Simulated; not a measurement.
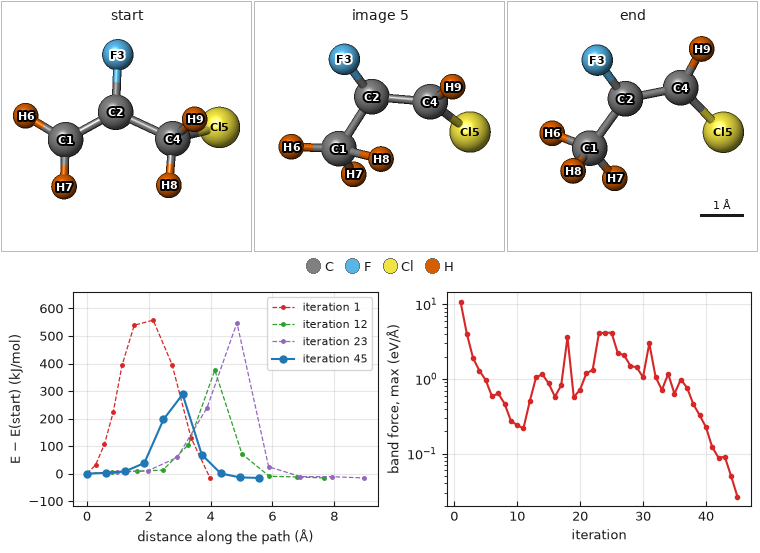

A search for the minimum-energy path of C3H4ClF by the nudged elastic band. Images are numbered from 0 (start) to 9 (end). The plot follows the band through its iterations. The picture is a ball-and-stick view, seen at a tilt.

Method: UKS PBE/def2-SVP. Settings: 8 movable images; no climbing image; force threshold 0.03 eV/Å; iteration limit 60; starting path through a guess of the saddle point.

Question: How did the profile develop, and is the result final?

Answer: The run is converged, with reservations. The band converged in 45 iterations. The largest component of the band force went from 11 to 0.027 eV/Å. No image climbed, so unless symmetry puts the highest image on the saddle point, the true maximum along this path can be higher. The first iteration put the highest image at 557.5 kJ/mol. The highest point, image 5, lies 288.2 kJ/mol above the start and 303.5 kJ/mol above the end; the end is at −15.3 kJ/mol relative to the start.

Cost: 25 min on 2 threads of Arm Neoverse N1 (shared host), peak memory 0.22 GiB.
